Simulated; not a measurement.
## Single-point calculation of Cs

System: Cs (Im-3m, 1 atom in the cell).
Method: DFT PBE, scalar-relativistic, plane waves, PAW, no spin polarisation.

Figures and captions count atoms from 1; the log counts them from 0 in places.

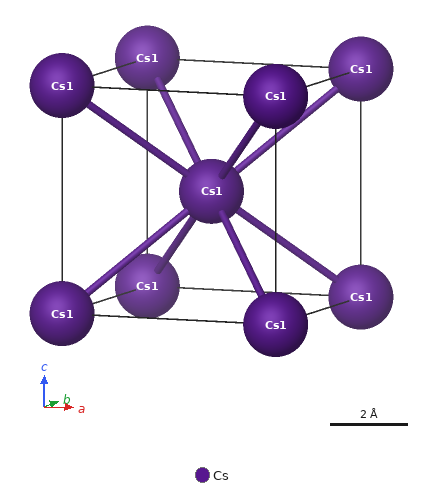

**Figure 1.** The structure as given in the input (ball-and-stick view of the cell 2 times as large as that of the calculation, set on its symmetry axes, seen slightly off an axis; atoms are numbered from 1 in the order of the input). An atom can appear more than once, as a periodic image.

Input file
```yaml
crystal:
  lattice:
    - [-3.0250003415, 3.0250003415, 3.0250003415]
    - [3.0250003415, -3.0250003415, 3.0250003415]
    - [3.0250003415, 3.0250003415, -3.0250003415]
  atoms:
    - { symbol: Cs, position: [0.0, 0.0, 0.0] }
basis:
  ecutwfc: 420
  ecutrho_ratio: 4
kpoints:
  mp_grid: { grid: [8, 8, 8] }
hamiltonian:
  xc: pbe
scf:
  occupations: { method: gaussian, width: 0.05 }
output:
  forces: true
  stress: true
  eigenvalues: true
```

Machine: 4 threads of Arm Neoverse V1, 24 GiB of memory available, shared host.

Run as:
```bash
dft run input.yaml --threads 4 --pin off --max-ram 9216MiB --backend cpu --events-out ev --progress --plain --runs-dir out
```

Log
```
Engine: dft, aarch64-unknown-linux-gnu
Pseudopotentials: kind: paw
Pseudopotential: Cs, paw, valence charge 9, recommended cutoff 420 eV (normal), Cs.paw
Functional definition: PBE
  parameter kappa = 0.804
  parameter beta = 0.06672455060314922
  exchange = pbe_x(kappa = kappa, mu = beta*pi^2/3)
  correlation = pbe_c(beta = beta)
Crystal: 1 atoms, lattice volume = 110.723 Å³
Basis set: ecut = 420 eV, 2171 PW (Γ), exchange–correlation on 72×72×72 points (8 copies of the dense FFT grid, shifted against one another)
Bands: 9, of which v1, the nominal top of the filled ones, is band 5 counted from 1 (4 counted from 0)
Symmetry: 48 space group operations
Space group: Im-3m (ITA 229), of the structure as read, at distance tolerance 4.8e-5 Å
k-points: 29 of 512
Non-local potential: Cs, projectors of the file, l = 0: 3, l = 1: 2, l = 2: 2, l = 3: 2
PAW form: soft (Blöchl's): semilocal exchange-correlation on the pseudo side does not see the compensation charge
PAW one-centre angular grid: Cs, 194 points (default); XC on 64 Gauss nodes
Initial density: superposition of atomic densities (neutral atoms: chi_scale 0, normalization atom), corrected by the library's trained network
Initial wavefunctions: pseudopotential atomic-orbital guess
Functional: x = pbe(κ = 0.804, μ = 0.2195149727645171), c = pbe(β = 0.06672455060314922)
SCF iter   1: F=—  HF=-5670.756143 eV  |F-HF|=—  |Δ(HF+E_count)|=         —  Δρ=2.14e-4  dr2=4.51e-5  ethr=1.77e-3  ⟨swp⟩=6.0  Hψ=2209  notcnv=0
preconditioner: auto → none  [insulator: Δε(μ)=0.100 eV  Ē_g=2.753 eV  σ=0.050 eV  W_gap=0.54  n_scr=12 (ndim 8)  ℏωp=3.5 eV  f_vac=0.000  D(μ)=3.35/eV (n_scr^D=18)  ε∞_Penn≈2.6]
SCF iter   2: F=—  HF=-5670.756429 eV  |F-HF|=—  |Δ(HF+E_count)|=   2.86e-4  Δρ=1.19e-4  dr2=2.05e-5  ethr=5.01e-7  ⟨swp⟩=3.2  Hψ=709  notcnv=0
SCF iter   3: F=—  HF=-5670.756449 eV  |F-HF|=—  |Δ(HF+E_count)|=   1.93e-5  Δρ=3.90e-5  dr2=3.85e-6  ethr=2.28e-7  ⟨swp⟩=2.0  Hψ=382  notcnv=0
SCF iter   4: F=—  HF=-5670.756448 eV  |F-HF|=—  |Δ(HF+E_count)|=   9.24e-7  Δρ=1.14e-5  dr2=2.39e-7  ethr=4.28e-8  ⟨swp⟩=2.7  Hψ=381  notcnv=0
iter 5 did not close the SCF: its close was put off for the readings that it lacked (scf_convergence_deferred on its scf_iter line)
SCF iter   5: F=-5670.756448 eV  HF=-5670.756448 eV  |F-HF|=1.31e-8  |Δ(HF+E_count)|=   6.18e-8  Δρ=4.43e-6  dr2=3.32e-8  ethr=2.66e-9  ⟨swp⟩=2.0  Hψ=374  notcnv=0
SCF iter   6: F=-5670.756448 eV  HF=-5670.756448 eV  |F-HF|=5.46e-12  |Δ(HF+E_count)|=   2.06e-8  Δρ=9.41e-8  dr2=1.83e-11  ethr=3.69e-10  ⟨swp⟩=4.2  Hψ=1082  notcnv=0
SCF 1 converged in 6 iterations: F = -5670.756448 eV  dr2 = 1.83e-11
  greatest PAW one-centre occupation: 0.930 electrons in one spin orbital (limit 2), on the Cs atom at site 0 (counted from 0), in its partial waves of l = 0
```

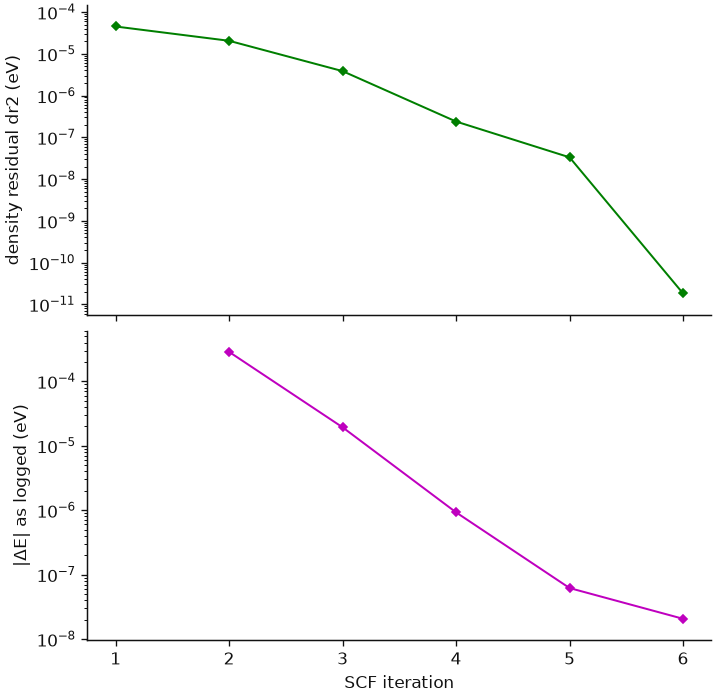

**Figure 2.** Convergence of the self-consistent field: density residual dr2 and size of the energy change against the SCF iteration. The residual falls at every step.

```
SCF converged after 6 iterations
Free energy (F): -5670.756448 eV
Harris-Foulkes:  -5670.756448 eV  (|F-HF|=5.46e-12)
Internal energy: -5670.752259 eV  (E = F + TS)
E sigma→0 (E₀):  -5670.754354 eV
Entropy (-TS):   -0.004189 eV (-4.189 meV/atom)
Fermi energy:    2.410735 eV
--- Per-component energies (eV) ---
  E_band       = -90.509755
  E_kinetic    = 140.833607
  E_local      = -386.513782  (includes V_loc(G=0)·N_el)
  E_nonlocal   = 30.238507
  E_hartree    = 135.186781
  E_xc         = -172.928819
  E_vxc        = -124.612143  (∫ρ·V_xc dr)
  E_paw        = -5066.767153  (= ΣΔE_a)
  E_vpaw       = -20.829413  (= ΣTr[D̂ρ^β])
  E_aug_tail   = -0.000001  (compensation charges beyond the density's cutoff)
  E_ewald      = -350.801398
  E_smearing   = -0.004189  (= −TS)
  E_closure    = 0.000000  (closes the sum)
  Σ components = -5670.756448   (vs F -5670.756448, Δ=0.00e0)
--- Forces (eV/Å), atoms counted from 1 ---
  atom   1  Cs     0.00000000    -0.00000000     0.00000000
  max |Σ_I F_I| component: 3.80e-32 eV/Å
--- Stress (GPa, compression-positive) ---
        0.119432      -0.000000      -0.000000
       -0.000000       0.119432       0.000000
        0.000000      -0.000000       0.119432
  P = ⅓ Tr σ = 0.1194 GPa (1.194 kbar)
--- Band table (eV; the first three rows and the last of 29) ---
  k-point 0: bands = ["-21.4385", "-8.1775", "-8.1775", "-8.1775", "0.6776", "4.9078", "4.9078", "4.9078", "5.7953"]
  k-point 1: bands = ["-21.4373", "-8.2013", "-8.1852", "-8.1776", "0.8557", "4.7156", "4.7232", "5.0857", "5.5756"]
  k-point 2: bands = ["-21.4344", "-8.2574", "-8.2035", "-8.1777", "1.3469", "4.1296", "4.3839", "5.6066", "5.6380"]
  k-point 28: bands = ["-21.4241", "-8.2883", "-8.2883", "-8.2883", "3.0099", "3.0099", "5.4833", "5.4833", "5.4833"]
```

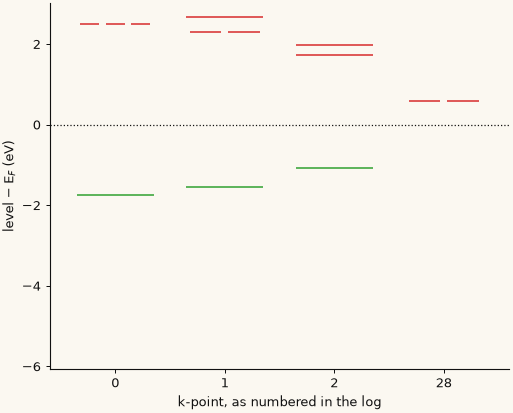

**Figure 3.** Kohn–Sham levels near the Fermi level (dotted) at the few k-points that the log prints; levels within 0.02 eV of each other stand side by side. The system is metallic on the full mesh.

Results in brief

- outcome: converged
- space group (tolerance 0.01 Å): Im-3m (229)
- electrons treated: 9
- free energy: −5670.7564 eV
- Fermi energy: 2.411 eV
- gap on the k-point mesh: none (metallic)
- pressure: 0.12 GPa
- largest force (length of the vector): under 0.001 eV/Å
- wall time: 0.7 s (CPU time 2.2 s)
- peak memory: 0.35 GiB
